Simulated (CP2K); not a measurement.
# CH6B2OS (SMILES BOCBS) at PM3

Aim: the vertical singlet–triplet gap of CH6B2OS at PM3, from 2 runs. Input form: an ASE script.

The calculation is run with CP2K 2026.2.

2 further runs of the same task are left out: 2 set aside as unsound or not needed.

### Step 1. Starting point

CH6B2OS has 11 atoms, charge 0, and is taken as a singlet. As SMILES, `BOCBS`. The coordinates come from a GFN2-xTB relaxation. This is one conformer, not always the lowest.

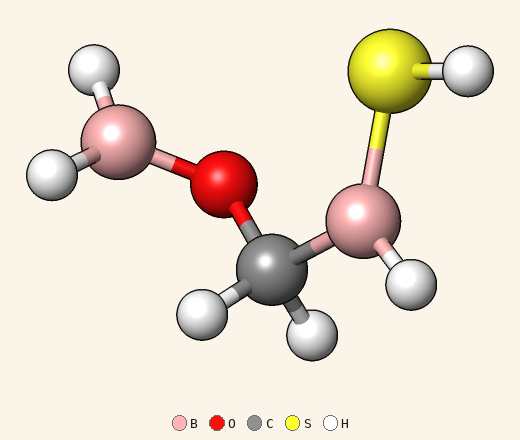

The structure, seen from a chosen angle (boron pink, oxygen red, carbon grey, sulfur yellow, hydrogen white).

### Step 2. Energy and forces at PM3

The input, cp2k_ase.py:

```python
import numpy as np
from ase import Atoms
from ase.calculators.cp2k import CP2K

atoms = Atoms(['B', 'O', 'C', 'B', 'S', 'H', 'H', 'H', 'H', 'H', 'H'],
              positions=[(-0.186790, 1.666510, 1.187460),
                         (-0.201100, 1.197420, -0.044180),
                         (-0.799630, -0.029500, -0.433600),
                         (0.235130, -1.193590, -0.732990),
                         (1.952150, -0.909090, -0.475810),
                         (-0.719840, 1.108550, 2.085810),
                         (0.380310, 2.681040, 1.334380),
                         (-1.508770, -0.362600, 0.340760),
                         (-1.406190, 0.182960, -1.325110),
                         (-0.150290, -2.229100, -1.110180),
                         (2.405020, -2.112580, -0.826530)])
atoms.set_cell([11.9, 12.9, 11.4])
atoms.center()
cp2k_input = """
&FORCE_EVAL
  METHOD QUICKSTEP
  &DFT
    CHARGE 0
    MULTIPLICITY 1
    &QS
      METHOD PM3
      EPS_DEFAULT 1.0E-10
      &SE
        &COULOMB
          CUTOFF [angstrom] 50
          RC_RANGE [angstrom] 0
        &END COULOMB
        &EXCHANGE
          CUTOFF [angstrom] 50
          RC_RANGE [angstrom] 0
        &END EXCHANGE
      &END SE
    &END QS
    &POISSON
      PERIODIC NONE
      POISSON_SOLVER ANALYTIC
    &END POISSON
    &SCF
      SCF_GUESS ATOMIC
      EPS_SCF 1.0E-06
      MAX_SCF 40
      &OT ON
        MINIMIZER CG
        PRECONDITIONER FULL_ALL
      &END OT
      &OUTER_SCF
        EPS_SCF 1.0E-06
        MAX_SCF 10
      &END OUTER_SCF
    &END SCF
    &PRINT
      &MOMENTS
        PERIODIC F
        REFERENCE COM
        MAX_MOMENT 1
      &END MOMENTS
      &MO_CUBES
        NLUMO 5
        NHOMO -1
        WRITE_CUBE F
      &END MO_CUBES
      &HIRSHFELD OFF
      &END HIRSHFELD
    &END PRINT
  &END DFT
  &SUBSYS
  &END SUBSYS
&END FORCE_EVAL
"""
cp2k = CP2K(command="cp2k.psmp -s", label="mol", inp=cp2k_input, basis_set=None, basis_set_file=None, potential_file=None, pseudo_potential=None, xc=None, cutoff=None, max_scf=None, charge=None, uks=False,
            force_eval_method=None, print_level="LOW", poisson_solver=None, stress_tensor=False)
atoms.calc = cp2k
print("E / eV:", round(atoms.get_potential_energy(), 6))
forces = atoms.get_forces()
print(np.array2string(forces, precision=5, suppress_small=True))
print("largest force / (eV/A): %.4f" % np.linalg.norm(forces, axis=1).max())
```

On the command line:

```
OMP_NUM_THREADS=1 python cp2k_ase.py
```

Output:

```text
E / eV: -807.425353
[[-0.52463 -0.77812  0.69908]
 [ 0.1998  -0.20413 -2.01327]
 [-0.11068  0.1543   0.9387 ]
 [ 0.11702  1.23841  0.35592]
 [ 0.27001 -0.55014 -0.1417 ]
 [-0.02835  0.03977  0.30931]
 [ 0.18514  0.41066  0.05403]
 [ 0.04211 -0.22436  0.07328]
 [ 0.21946  0.09883 -0.18301]
 [-0.34053 -0.44305 -0.18094]
 [-0.02935  0.25782  0.0886 ]]
largest force / (eV/A): 2.0334
```

mol.out (excerpt; [...] marks lines left out):

```text
CP2K| version string:                                       CP2K version 2026.2
[...]
 GLOBAL| Method name                                                        CP2K
[...]
 GLOBAL| Run type                                                   ENERGY_FORCE
[...]
 *** WARNING in qs_kind_types.F:2264 :: Information provided in the input ***
 *** file regarding BASIS for KIND <B> will be ignored!                   ***
 *** WARNING in qs_kind_types.F:2264 :: Information provided in the input ***
 *** file regarding BASIS for KIND <O> will be ignored!                   ***
 *** WARNING in qs_kind_types.F:2264 :: Information provided in the input ***
 *** file regarding BASIS for KIND <C> will be ignored!                   ***
 *** WARNING in qs_kind_types.F:2264 :: Information provided in the input ***
 *** file regarding BASIS for KIND <S> will be ignored!                   ***
 *** WARNING in qs_kind_types.F:2264 :: Information provided in the input ***
 *** file regarding BASIS for KIND <H> will be ignored!                   ***
[...]
                             - Atoms:                                         11
[...]
                             - Spherical basis functions:                     26
[...]
 Number of electrons:                                                         28
[...]
     1 OT CG       0.15E+00    0.0     0.31257353       -24.9614341226 -2.50E+01
[...]
     6 OT CG       0.43E+00    0.0     0.00000056       -29.6723370210 -3.52E-10
  *** SCF run converged in     6 steps ***
  Core-core repulsion energy [eV]:                           1826.10122936864900
  Core Hamiltonian energy [eV]:                             -1238.96159275696027
  Two-electron integral energy [eV]:                        -2789.12997842230516
  Electronic energy [eV]:                                   -2633.52658196811262
  Total energy [eV]:                                         -807.42535259946374
  Atomic reference energy [eV]:                               804.88320019801643
  Heat of formation [kcal/mol]:                               -58.62343169427600
[...]
 SE_DIPOLE| Moment [Debye]          1.45047220       2.09380964       0.39854097
 SE_DIPOLE| Derivative [a.u.]       0.00000000       0.00000000       0.00000000
[...]
 ENERGY| Total FORCE_EVAL ( QS ) energy [hartree]            -29.672337021018564
[...]
```

Run time: 2.5 s. Hardware: 1 thread of Intel Xeon Platinum 8488C (Sapphire Rapids), shared host; peak memory 0.19 GiB.

### Step 3. The triplet

The input, job.py:

```python
import numpy as np
from ase import Atoms
from ase.calculators.cp2k import CP2K

atoms = Atoms(['B', 'O', 'C', 'B', 'S', 'H', 'H', 'H', 'H', 'H', 'H'],
              positions=[(-0.186790, 1.666510, 1.187460),
                         (-0.201100, 1.197420, -0.044180),
                         (-0.799630, -0.029500, -0.433600),
                         (0.235130, -1.193590, -0.732990),
                         (1.952150, -0.909090, -0.475810),
                         (-0.719840, 1.108550, 2.085810),
                         (0.380310, 2.681040, 1.334380),
                         (-1.508770, -0.362600, 0.340760),
                         (-1.406190, 0.182960, -1.325110),
                         (-0.150290, -2.229100, -1.110180),
                         (2.405020, -2.112580, -0.826530)])
atoms.set_cell([11.9, 12.9, 11.4])
atoms.center()
inp = """
&FORCE_EVAL
  METHOD Quickstep
  &DFT
    CHARGE 0
    MULTIPLICITY 3
    SPIN_POLARIZED T
    &QS
      METHOD PM3
      EPS_DEFAULT 1.0E-10
      &SE
        &COULOMB
          CUTOFF [angstrom] 50
          RC_RANGE [angstrom] 0
        &END COULOMB
        &EXCHANGE
          CUTOFF [angstrom] 50
          RC_RANGE [angstrom] 0
        &END EXCHANGE
      &END SE
    &END QS
    ! isolated system
    &POISSON
      PERIODIC NONE
      POISSON_SOLVER ANALYTIC
    &END POISSON
    ! self-consistent field
    &SCF
      SCF_GUESS ATOMIC
      EPS_SCF 1.0E-06
      MAX_SCF 50
      &OT ON
        MINIMIZER DIIS
        PRECONDITIONER FULL_ALL
      &END OT
      &OUTER_SCF
        EPS_SCF 1.0E-06
        MAX_SCF 8
      &END OUTER_SCF
    &END SCF
    &PRINT
      &MOMENTS
        PERIODIC F
        REFERENCE COM
        MAX_MOMENT 1
      &END MOMENTS
      &MO_CUBES
        NLUMO 3
        NHOMO -1
        WRITE_CUBE F
      &END MO_CUBES
      &HIRSHFELD OFF
      &END HIRSHFELD
    &END PRINT
  &END DFT
  ! structure
  &SUBSYS
  &END SUBSYS
&END FORCE_EVAL
"""
calc = CP2K(command="cp2k.psmp -s", label="calc", inp=inp, basis_set=None, basis_set_file=None, potential_file=None, pseudo_potential=None, xc=None, cutoff=None, max_scf=None, charge=None, uks=False,
            force_eval_method=None, print_level="LOW", poisson_solver=None, stress_tensor=False)
atoms.calc = calc
e = atoms.get_potential_energy()
f = atoms.get_forces()
print(f"energy = {e:.6f} eV")
print("forces (eV/angstrom):")
for s, v in zip(atoms.get_chemical_symbols(), f):
    print(f"{s:2s} {v[0]:10.5f} {v[1]:10.5f} {v[2]:10.5f}")
```

On the command line:

```
OMP_NUM_THREADS=1 python job.py
```

Output:

```text
energy = -803.321455 eV
forces (eV/angstrom):
B    -0.39901   -1.90165   -2.94352
O    -0.39260   -0.39959   -0.44957
C     0.13288    0.32297    0.68995
B     0.22663    1.24103    0.40924
S     0.21134   -0.57146   -0.16486
H    -0.20720    0.25039    1.47832
H     0.51637    1.25273    1.19554
H     0.07284   -0.15375    0.07804
H     0.20333    0.13938   -0.19247
H    -0.33577   -0.43845   -0.18154
H    -0.02880    0.25840    0.08086
```

calc.out (excerpt; [...] marks lines left out):

```text
CP2K| version string:                                       CP2K version 2026.2
[...]
 GLOBAL| Method name                                                        CP2K
[...]
 GLOBAL| Run type                                                   ENERGY_FORCE
[...]
 *** WARNING in qs_kind_types.F:2264 :: Information provided in the input ***
 *** file regarding BASIS for KIND <B> will be ignored!                   ***
 *** WARNING in qs_kind_types.F:2264 :: Information provided in the input ***
 *** file regarding BASIS for KIND <O> will be ignored!                   ***
 *** WARNING in qs_kind_types.F:2264 :: Information provided in the input ***
 *** file regarding BASIS for KIND <C> will be ignored!                   ***
 *** WARNING in qs_kind_types.F:2264 :: Information provided in the input ***
 *** file regarding BASIS for KIND <S> will be ignored!                   ***
 *** WARNING in qs_kind_types.F:2264 :: Information provided in the input ***
 *** file regarding BASIS for KIND <H> will be ignored!                   ***
[...]
                             - Atoms:                                         11
[...]
                             - Spherical basis functions:                     26
[...]
 Number of electrons:                                                         15
[...]
     1 OT DIIS     0.15E+00    0.0     0.15405361       -24.9672163527 -2.50E+01
[...]
    11 OT DIIS     0.15E+00    0.0     0.00000060       -29.5215215394 -1.11E-09
  *** SCF run converged in    11 steps ***
  Core-core repulsion energy [eV]:                           1826.10122936864900
  Core Hamiltonian energy [eV]:                             -1232.19539046960631
  Two-electron integral energy [eV]:                        -2794.45458707542048
  Electronic energy [eV]:                                   -2629.42268400731655
  Total energy [eV]:                                         -803.32145463866766
  Atomic reference energy [eV]:                               804.88320019801643
  Heat of formation [kcal/mol]:                                36.01471102605762
[...]
 SE_DIPOLE| Moment [Debye]          1.28106991       2.56758551       1.12439638
 SE_DIPOLE| Derivative [a.u.]       0.00000000       0.00000000       0.00000000
[...]
 ENERGY| Total FORCE_EVAL ( QS ) energy [hartree]            -29.521521539505329
[...]
```

Run time: 3.6 s. Hardware: 1 thread of Intel Xeon Platinum 8488C (Sapphire Rapids), shared host; peak memory 0.19 GiB.

### Step 4. Results

Level: PM3.

```
                                        quantity           value
                           singlet: total energy    -29.67234 Eh
                          singlet: dipole moment          2.58 D
                      singlet: heat of formation  -58.6 kcal/mol
                           triplet: total energy    -29.52152 Eh
                          triplet: dipole moment          3.08 D
                      triplet: heat of formation   36.0 kcal/mol
vertical energy of the triplet above the singlet        4.104 eV
```

What this shows: At this shape the triplet lies 4.10 eV (95 kcal/mol) above the singlet.
